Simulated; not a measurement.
# InP: Seebeck coefficient, conductivity and power factor with electrons

InP (space group P6₃mc, No. 186), a = 4.170 Å and c = 6.844 Å, at 600 K. The bands were computed in the unnamed code with r²SCAN and spin–orbit coupling on 18 × 18 × 8 k-points. Transport follows from them with one relaxation time τ for all states and with bands that stay as they are when carriers are added. The cell was relaxed with the same functional.

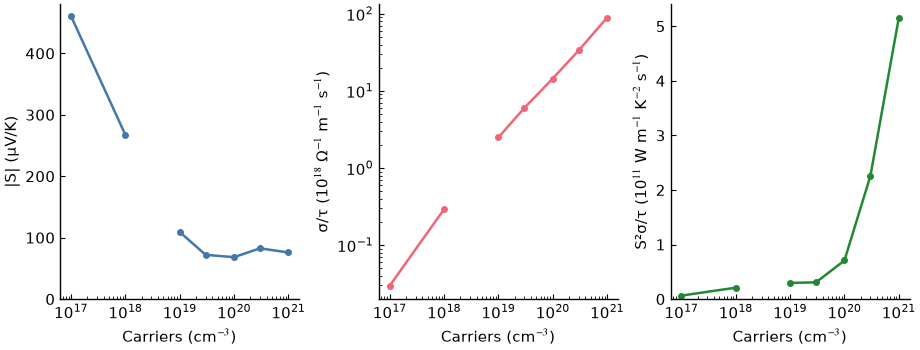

Here S²σ/τ still rises at 10²¹ cm⁻³, the heaviest doping shown, where |S| is 76 µV/K. To turn this into a power factor one needs τ, which these bands don't give: with τ = 10 fs it would be 52 µW cm⁻¹ K⁻². Dopants may not dissolve in such amounts. Points that the mesh of k-points doesn't resolve are missing. InP usually takes another structure.

Measured cost of this study's runs, whether or not they are used above (unnamed code, InP, 4 atoms, k-mesh 6×6×4, cutoff 500 eV), all on 4 threads of Intel Xeon at 2.50GHz (Skylake/Cascade Lake), shared host:

| run | level | dense mesh | runs | wall time |
| --- | --- | --- | --- | --- |
| SCF | r2SCAN | – | 1 | 6.5 s |
| cell relaxation | r2SCAN | – | 2 | 22 to 25 s each |
| SCF, dense-mesh levels and bands, from a saved state | r2SCAN | 18×18×8 | 1 | 35 s |
| SCF and states at listed k-points, from a saved state | r2SCAN | – | 2 | 8.5 to 26 s each |
| SCF | r2SCAN, spin-orbit | – | 1 | 28 s |
| SCF, dense-mesh levels and bands, from a saved state | r2SCAN, spin-orbit | 18×18×8 | 1 | 2.8 min |
| SCF and states at listed k-points, from a saved state | r2SCAN, spin-orbit | – | 2 | 32 s to 2.1 min each |

Each time is that of one step. Some steps read the files of earlier runs, which need not all be listed here.
